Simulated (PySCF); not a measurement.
## Run report: SiH$_{2}$SF$_{2}$, geometry relaxation (part 1 of 2)

The run: geometry relaxation of SiH$_{2}$SF$_{2}$. Method and program: RKS PBE0-D4/def2-TZVP, density fitting (PySCF 2.14.0).

The geometry is a transition state displaced along its imaginary mode. The reaction was set up to form Si1–H4 and Si1–S5 and to break H4–S5 (atoms counted from 1 in the order of the input); sticks are drawn by distance alone.

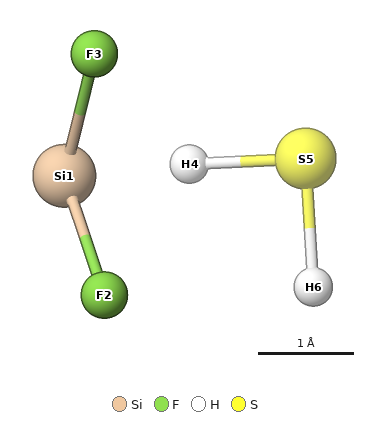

Fig. 1: The input geometry (ball-and-stick view, seen at a tilt; atoms are numbered from 1 in the order of the input).

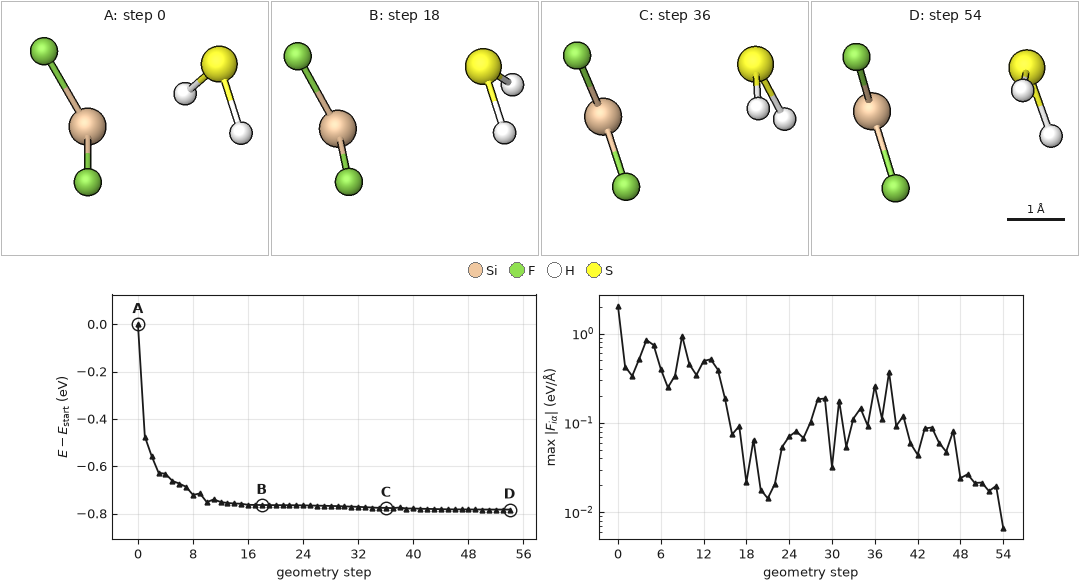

Fig. 2: Frames of the relaxation (ball-and-stick view, seen at a tilt) above the curves, on which the letters mark them (the first geometry is step 0 here and step 1 in the log).

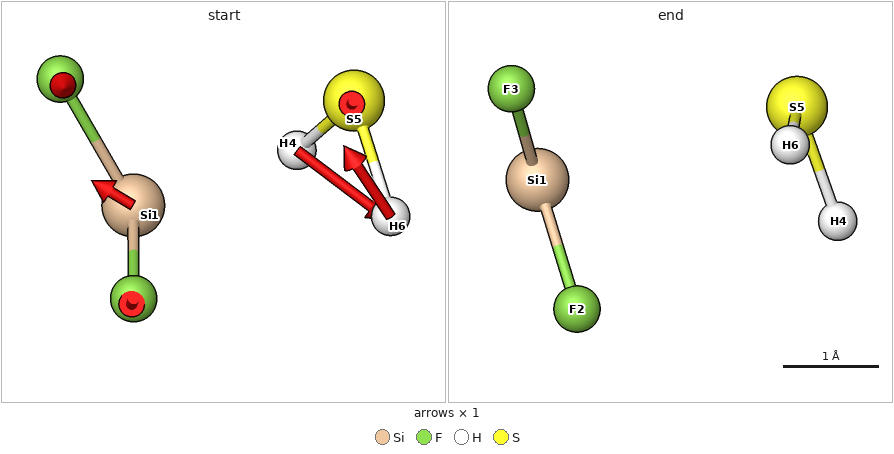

Fig. 3: Before (left) and after (right) the relaxation, at one scale (ball-and-stick view, seen at a tilt). The red arrows give the displacements, at true length. The energy falls by 0.783 eV in 54 geometry steps. Largest force component: 2.1 eV/Å at the start, 0.0067 eV/Å at the end. The largest move after the best rigid fit is that of H4, 1.24 Å. By element the largest moves are H 1.24 Å, F 0.70 Å, S 0.54 Å, Si 0.53 Å. Among the contacts that change: H4–S5 1.286 → 1.343 Å, Si1–F2 1.650 → 1.622 Å, S5–H6 1.354 → 1.343 Å. (Atoms are counted from 1 in the order of the input.)

These pictures come from the run below.

Input
```python
import json, numpy as np
from pyscf import gto, scf, dft, mp, cc
EV, BOHR = 27.211386245988, 0.529177210903
mol = gto.M(atom="""
Si 0.419196 -1.014053 0.536122
F -1.223043 -1.117837 0.652212
F 0.661914 -1.667749 -0.961193
H 0.803962 0.756543 0.279601
S 0.194176 1.388136 -0.659544
H -0.856205 1.655060 0.152802
""", basis="def2-tzvp", charge=0, spin=0, max_memory=7225, verbose=0)
def mean_field(mol, dm=None):
    mf = dft.RKS(mol, xc="pbe0").density_fit()
    mf.conv_tol = 1e-9; mf.grids.level = 4
    mf.kernel(dm0=dm)
    if not mf.converged: mf = mf.newton().run(mf.mo_coeff, mf.mo_occ)
    assert mf.converged
    return mf
def d4(mol):
    from pyscf.dispersion.dftd4 import DFTD4Dispersion
    real = gto.M(atom=[(mol.atom_pure_symbol(i), mol.atom_coord(i)) for i in range(6)], unit='B', charge=mol.charge, spin=None, basis='def2-svp', verbose=0)
    r = DFTD4Dispersion(real, xc="pbe0", atm=True).get_dispersion(grad=True); return r["energy"], r["gradient"]
def energy_and_gradient(mol, dm=None):
    mf = mean_field(mol, dm); e, g = d4(mol)
    return mf, (mf.e_tot + e) * EV, (mf.nuc_grad_method().kernel()[:6] + g) * EV / BOHR
out = {}
# rational-function steps on a BFGS-updated Hessian; the first Hessian (eV/A^2) comes from GFN2-xTB
H = np.load("h0.npy"); x = mol.atom_coords(unit="A").ravel(); dm = old = None; trust = 0.2; steps = []
for it in range(90):
    mol.set_geom_(x.reshape(-1, 3), unit="A"); mf, e, g = energy_and_gradient(mol, dm); g = g.ravel(); dm = mf.make_rdm1()
    print(f"relax step {it + 1}: E = {e:.6f} eV, largest force component {abs(g).max():.4f} eV/A", flush=True); steps.append([e, x.reshape(-1, 3).tolist(), (-g).reshape(-1, 3).tolist()])
    if abs(g).max() < 0.008: out['converged'] = True; break
    if old is not None:
        s, z = x - old[0], g - old[1]
        if s @ z > 1e-8: H = H + np.outer(z, z) / (s @ z) - np.outer(H @ s, H @ s) / (s @ H @ s)
        trust = max(0.03, trust / 2) if e > old[2] + 1e-4 else min(0.35, trust * 1.3)
    w, V = np.linalg.eigh(H); w = np.maximum(abs(w), 0.08); f = V.T @ g; M = np.diag(np.append(w, 0.0)); M[-1, :-1] = M[:-1, -1] = f
    dx = V @ (-f / (w - np.linalg.eigvalsh(M)[0])); big = np.linalg.norm(dx.reshape(-1, 3), axis=1).max(); dx *= min(1, trust / big)
    old = (x, g, e); x = x + dx
out.update(energy=e, forces=steps[-1][2], positions=steps[-1][1], steps=steps)
out['s2'] = mf.spin_square()[0]; out['nelec'] = mol.nelec
print(f"Total energy {out['energy']:.6f} eV, <S^2> {out['s2']:.4f}")
json.dump(out, open("out.json", "w"), default=float)
```

Run as:
```bash
OMP_NUM_THREADS=4 python run.py
```

Output
```
relax step 1: E = -24172.037341 eV, largest force component 2.0530 eV/A
relax step 2: E = -24172.512110 eV, largest force component 0.4276 eV/A
relax step 3: E = -24172.595254 eV, largest force component 0.3351 eV/A
relax step 4: E = -24172.665127 eV, largest force component 0.5236 eV/A
relax step 5: E = -24172.669344 eV, largest force component 0.8468 eV/A
relax step 6: E = -24172.699276 eV, largest force component 0.7433 eV/A
relax step 7: E = -24172.710613 eV, largest force component 0.4025 eV/A
relax step 8: E = -24172.724441 eV, largest force component 0.2492 eV/A
relax step 9: E = -24172.758777 eV, largest force component 0.3382 eV/A
relax step 10: E = -24172.752103 eV, largest force component 0.9423 eV/A
relax step 11: E = -24172.789327 eV, largest force component 0.4540 eV/A
relax step 12: E = -24172.777394 eV, largest force component 0.3431 eV/A
relax step 13: E = -24172.788297 eV, largest force component 0.4919 eV/A
relax step 14: E = -24172.792615 eV, largest force component 0.5158 eV/A
relax step 15: E = -24172.794739 eV, largest force component 0.3944 eV/A
relax step 16: E = -24172.795812 eV, largest force component 0.1878 eV/A
relax step 17: E = -24172.800481 eV, largest force component 0.0743 eV/A
relax step 18: E = -24172.800788 eV, largest force component 0.0923 eV/A
relax step 19: E = -24172.801261 eV, largest force component 0.0216 eV/A
relax step 20: E = -24172.801543 eV, largest force component 0.0647 eV/A
relax step 21: E = -24172.801710 eV, largest force component 0.0179 eV/A
relax step 22: E = -24172.801820 eV, largest force component 0.0143 eV/A
relax step 23: E = -24172.801935 eV, largest force component 0.0209 eV/A
relax step 24: E = -24172.802238 eV, largest force component 0.0537 eV/A
relax step 25: E = -24172.802595 eV, largest force component 0.0706 eV/A
relax step 26: E = -24172.803234 eV, largest force component 0.0807 eV/A
relax step 27: E = -24172.803911 eV, largest force component 0.0677 eV/A
relax step 28: E = -24172.804402 eV, largest force component 0.1021 eV/A
relax step 29: E = -24172.805291 eV, largest force component 0.1835 eV/A
relax step 30: E = -24172.805758 eV, largest force component 0.1878 eV/A
relax step 31: E = -24172.807030 eV, largest force component 0.0320 eV/A
relax step 32: E = -24172.807868 eV, largest force component 0.1775 eV/A
relax step 33: E = -24172.808933 eV, largest force component 0.0539 eV/A
relax step 34: E = -24172.810314 eV, largest force component 0.1119 eV/A
relax step 35: E = -24172.811712 eV, largest force component 0.1455 eV/A
relax step 36: E = -24172.813261 eV, largest force component 0.0934 eV/A
relax step 37: E = -24172.813040 eV, largest force component 0.2598 eV/A
relax step 38: E = -24172.814486 eV, largest force component 0.1117 eV/A
relax step 39: E = -24172.811634 eV, largest force component 0.3696 eV/A
relax step 40: E = -24172.815977 eV, largest force component 0.0927 eV/A
relax step 41: E = -24172.815758 eV, largest force component 0.1193 eV/A
relax step 42: E = -24172.816970 eV, largest force component 0.0591 eV/A
relax step 43: E = -24172.817460 eV, largest force component 0.0441 eV/A
relax step 44: E = -24172.818157 eV, largest force component 0.0867 eV/A
relax step 45: E = -24172.818808 eV, largest force component 0.0889 eV/A
relax step 46: E = -24172.819353 eV, largest force component 0.0600 eV/A
relax step 47: E = -24172.819610 eV, largest force component 0.0477 eV/A
relax step 48: E = -24172.819699 eV, largest force component 0.0814 eV/A
relax step 49: E = -24172.819954 eV, largest force component 0.0241 eV/A
relax step 50: E = -24172.820066 eV, largest force component 0.0267 eV/A
relax step 51: E = -24172.820199 eV, largest force component 0.0213 eV/A
relax step 52: E = -24172.820316 eV, largest force component 0.0215 eV/A
relax step 53: E = -24172.820360 eV, largest force component 0.0173 eV/A
relax step 54: E = -24172.820380 eV, largest force component 0.0198 eV/A
relax step 55: E = -24172.820397 eV, largest force component 0.0067 eV/A
Total energy -24172.820397 eV, <S^2> 0.0000
```

Trajectory as extended XYZ (Å, eV, eV/Å), 55 frames, from step=1 to step=55
```
6
Properties=species:S:1:pos:R:3:forces:R:3 step=1 energy=-24172.03734
Si    0.4192   -1.0141    0.5361   -1.1774  -2.0530  -0.8054
F    -1.2230   -1.1178    0.6522    1.0575   0.0656  -0.0278
F     0.6619   -1.6677   -0.9612   -0.1181   0.3809   1.1241
H     0.8040    0.7565    0.2796    1.5603  -0.1140   1.8659
S     0.1942    1.3881   -0.6595   -1.5617   1.7910  -2.0074
H    -0.8562    1.6551    0.1528    0.2416  -0.0684  -0.1484
6
Properties=species:S:1:pos:R:3:forces:R:3 step=2 energy=-24172.51211
Si    0.3809   -1.1865    0.5423    0.0790  -0.2502   0.1990
F    -1.2163   -1.2246    0.6395   -0.2145  -0.0461   0.0183
F     0.6307   -1.7697   -0.9220    0.0289  -0.1857  -0.2037
H     0.8915    0.9364    0.2789    0.3877   0.1789   0.3978
S     0.1805    1.5370   -0.6807   -0.2875   0.2982  -0.4276
H    -0.8658    1.7090    0.1428    0.0071   0.0050   0.0188
6
Properties=species:S:1:pos:R:3:forces:R:3 step=3 energy=-24172.59525
Si    0.3949   -1.2494    0.5349   -0.1858  -0.2062  -0.1886
F    -1.2093   -1.2933    0.6873    0.1593  -0.0380  -0.0361
F     0.5994   -1.8771   -0.9328   -0.0618   0.0198   0.1902
H     0.9445    1.0775    0.2671    0.0119   0.3351  -0.0414
S     0.1432    1.5786   -0.7015    0.0579  -0.0998   0.0574
H    -0.8697    1.7627    0.1610    0.0206  -0.0101   0.0185
6
Properties=species:S:1:pos:R:3:forces:R:3 step=4 energy=-24172.66513
Si    0.3658   -1.3467    0.5282   -0.0513   0.0080  -0.0756
F    -1.2348   -1.4110    0.6469   -0.0325   0.0027   0.0252
F     0.5808   -2.0262   -0.9082    0.0211  -0.0216  -0.0188
H     0.9939    1.3253    0.3477   -0.2842   0.3158  -0.4731
S     0.1750    1.6140   -0.7092    0.4108  -0.3056   0.5236
H    -0.8600    1.8493    0.1100   -0.0624   0.0011   0.0176
6
Properties=species:S:1:pos:R:3:forces:R:3 step=5 energy=-24172.66934
Si    0.2331   -1.5200    0.4307   -0.3482   0.1025  -0.1130
F    -1.3841   -1.4771    0.4382    0.3244   0.0079   0.0111
F     0.4992   -2.0997   -1.0408    0.0047   0.0051   0.0287
H     1.0828    1.4595    0.5307    0.5134  -0.0708   0.8468
S     0.3670    1.7262   -0.5317   -0.7686   0.0128  -0.6713
H    -0.7665    1.9196    0.1819    0.2739  -0.0574  -0.0994
6
Properties=species:S:1:pos:R:3:forces:R:3 step=6 energy=-24172.69928
Si    0.2433   -1.5254    0.4197    0.0471   0.1323   0.0853
F    -1.3638   -1.4874    0.5016    0.0697  -0.0187  -0.1217
F     0.4902   -2.1563   -1.0346   -0.1224   0.0259  -0.0160
H     1.0954    1.5820    0.5701   -0.3512   0.1173  -0.5930
S     0.3447    1.6630   -0.5733    0.2413  -0.2080   0.7433
H    -0.7748    1.9338    0.1286    0.1169  -0.0466  -0.0961
6
Properties=species:S:1:pos:R:3:forces:R:3 step=7 energy=-24172.71061
Si    0.2896   -1.4952    0.3707    0.1572   0.0247  -0.2225
F    -1.3016   -1.4718    0.5529   -0.1820   0.0198   0.0272
F     0.4014   -2.0736   -1.1284   -0.0073   0.0711   0.1366
H     1.1254    1.4976    0.4895   -0.0908   0.1318  -0.2097
S     0.2671    1.6593   -0.5418    0.4025  -0.2945   0.0991
H    -0.7427    1.9052    0.2898   -0.2803   0.0469   0.1681
6
Properties=species:S:1:pos:R:3:forces:R:3 step=8 energy=-24172.72444
Si    0.2830   -1.4903    0.3386   -0.0972   0.0662  -0.1087
F    -1.3132   -1.4292    0.5496    0.0687   0.0102  -0.0055
F     0.3541   -2.0448   -1.1689   -0.0053   0.0413   0.0588
H     1.1668    1.4874    0.4937   -0.1351   0.1410  -0.1517
S     0.2781    1.6376   -0.5122    0.2018  -0.2492   0.1582
H    -0.7348    1.8657    0.3360   -0.0338  -0.0103   0.0487
6
Properties=species:S:1:pos:R:3:forces:R:3 step=9 energy=-24172.75878
Si    0.1947   -1.4744    0.2705   -0.3382   0.1660   0.2724
F    -1.4101   -1.2975    0.4436    0.2855  -0.0004  -0.0017
F     0.2509   -1.9557   -1.2523    0.0397  -0.0583  -0.3028
H     1.2600    1.4616    0.6034    0.0055   0.1002   0.0948
S     0.3873    1.5244   -0.4108   -0.2833  -0.1303   0.0781
H    -0.6691    1.7665    0.4027    0.2923  -0.0767  -0.1410
6
Properties=species:S:1:pos:R:3:forces:R:3 step=10 energy=-24172.75210
Si    0.1687   -1.4224    0.1437   -0.2542  -0.2254  -0.3081
F    -1.4233   -1.1924    0.4118    0.2677   0.0144  -0.0558
F     0.1244   -1.7564   -1.4515    0.0123   0.1751   0.4156
H     1.3846    1.4829    0.6785   -0.8702  -0.0879  -0.6855
S     0.4020    1.3416   -0.2924    0.2801   0.2312   0.9423
H    -0.6358    1.5811    0.5670    0.5658  -0.1070  -0.3095
6
Properties=species:S:1:pos:R:3:forces:R:3 step=11 energy=-24172.78933
Si    0.1353   -1.4270    0.1791   -0.2264  -0.0941  -0.1497
F    -1.4638   -1.1783    0.3567    0.2433   0.0021  -0.0388
F     0.1901   -1.7401   -1.4101   -0.0169   0.0649   0.1879
H     1.3006    1.3938    0.7387    0.2024   0.0556   0.1789
S     0.4663    1.3504   -0.3001   -0.4540   0.0573   0.0602
H    -0.6013    1.6387    0.4867    0.2515  -0.0859  -0.2375
6
Properties=species:S:1:pos:R:3:forces:R:3 step=12 energy=-24172.77739
Si    0.1242   -1.4248    0.2338    0.3241  -0.0730   0.3314
F    -1.4761   -1.2690    0.2296   -0.2969   0.1149  -0.0375
F     0.3830   -1.7440   -1.3157    0.0267  -0.0555  -0.3102
H     1.2625    1.4852    0.7913   -0.3431   0.0497  -0.0842
S     0.4431    1.3970   -0.2804    0.0778  -0.0711  -0.0328
H    -0.7042    1.5964    0.3958    0.2116   0.0360   0.1328
6
Properties=species:S:1:pos:R:3:forces:R:3 step=13 energy=-24172.78830
Si    0.0940   -1.4884    0.2054   -0.4513   0.1056   0.0996
F    -1.5173   -1.2211    0.1905    0.4120  -0.0241   0.0405
F     0.3211   -1.7787   -1.3587    0.0602  -0.0164  -0.1433
H     1.2825    1.4990    0.8330   -0.2814  -0.0231  -0.3440
S     0.4769    1.3731   -0.2552    0.4919  -0.0924   0.1805
H    -0.6225    1.6621    0.4400   -0.2299   0.0516   0.1673
6
Properties=species:S:1:pos:R:3:forces:R:3 step=14 energy=-24172.79261
Si    0.1279   -1.4662    0.1485    0.0543  -0.0789  -0.5158
F    -1.4687   -1.2135    0.2196   -0.0116   0.0096   0.0015
F     0.3010   -1.6752   -1.4624   -0.0556   0.0649   0.5087
H     1.2578    1.4348    0.8394    0.1188   0.0183   0.0187
S     0.4463    1.3373   -0.2222   -0.1139   0.0310   0.0949
H    -0.6282    1.6307    0.5342    0.0085  -0.0448  -0.1080
6
Properties=species:S:1:pos:R:3:forces:R:3 step=15 energy=-24172.79474
Si    0.1254   -1.4305    0.1796   -0.0023  -0.0378   0.3944
F    -1.4699   -1.1567    0.2670   -0.0074   0.0053  -0.0436
F     0.2824   -1.7328   -1.3871   -0.0098  -0.0295  -0.3355
H     1.2760    1.4252    0.7840    0.0734   0.0316   0.0270
S     0.4520    1.3308   -0.2687   -0.0291   0.0502  -0.0136
H    -0.6221    1.6182    0.4848   -0.0250  -0.0196  -0.0300
6
Properties=species:S:1:pos:R:3:forces:R:3 step=16 energy=-24172.79581
Si    0.1001   -1.4783    0.1670   -0.1878   0.0165  -0.0353
F    -1.4994   -1.1896    0.1865    0.1837   0.0102   0.0291
F     0.2970   -1.7390   -1.4126    0.0332   0.0190   0.0093
H     1.2960    1.4902    0.8542   -0.1284   0.0196   0.0245
S     0.4910    1.3749   -0.2160    0.0195  -0.0781  -0.1083
H    -0.6386    1.6000    0.4755    0.0815   0.0133   0.0809
6
Properties=species:S:1:pos:R:3:forces:R:3 step=17 energy=-24172.80048
Si    0.1166   -1.4688    0.1600   -0.0232  -0.0339  -0.0642
F    -1.4777   -1.1838    0.2205    0.0350   0.0135  -0.0012
F     0.2889   -1.7171   -1.4279   -0.0064   0.0288   0.0714
H     1.2792    1.4715    0.8396   -0.0443   0.0006  -0.0722
S     0.4744    1.3474   -0.2319    0.0481   0.0009   0.0743
H    -0.6264    1.6105    0.4912   -0.0083  -0.0095  -0.0085
6
Properties=species:S:1:pos:R:3:forces:R:3 step=18 energy=-24172.80079
Si    0.1172   -1.4597    0.1573   -0.0923  -0.0167  -0.0486
F    -1.4763   -1.1539    0.2201    0.0883  -0.0114   0.0022
F     0.2841   -1.6997   -1.4319   -0.0012   0.0132   0.0468
H     1.2850    1.4566    0.8380   -0.0025   0.0178   0.0068
S     0.4797    1.3344   -0.2290    0.0040   0.0020  -0.0086
H    -0.6240    1.5870    0.4935    0.0044  -0.0046   0.0011
6
Properties=species:S:1:pos:R:3:forces:R:3 step=19 energy=-24172.80126
Si    0.1194   -1.4657    0.1510   -0.0166  -0.0215   0.0006
F    -1.4712   -1.1600    0.2170    0.0216   0.0040  -0.0037
F     0.2872   -1.7022   -1.4370   -0.0044   0.0130   0.0065
H     1.2848    1.4701    0.8440   -0.0038   0.0116   0.0117
S     0.4837    1.3423   -0.2253   -0.0024  -0.0048  -0.0187
H    -0.6247    1.5856    0.4931    0.0062  -0.0022   0.0033
6
Properties=species:S:1:pos:R:3:forces:R:3 step=20 energy=-24172.80154
Si    0.1193   -1.4739    0.1416    0.0067  -0.0186  -0.0089
F    -1.4679   -1.1541    0.2037   -0.0007   0.0088   0.0027
F     0.2904   -1.6911   -1.4490   -0.0002   0.0089   0.0108
H     1.2856    1.4872    0.8666   -0.0417  -0.0081  -0.0472
S     0.5008    1.3387   -0.2156    0.0016   0.0142   0.0647
H    -0.6212    1.5741    0.4868    0.0348  -0.0054  -0.0221
```

Timing: the PBE0-D4/def2-TZVP run behind this (6 atoms in its input) took 4.8 min on 4 threads of AMD EPYC 7B13. The host was shared with other jobs.
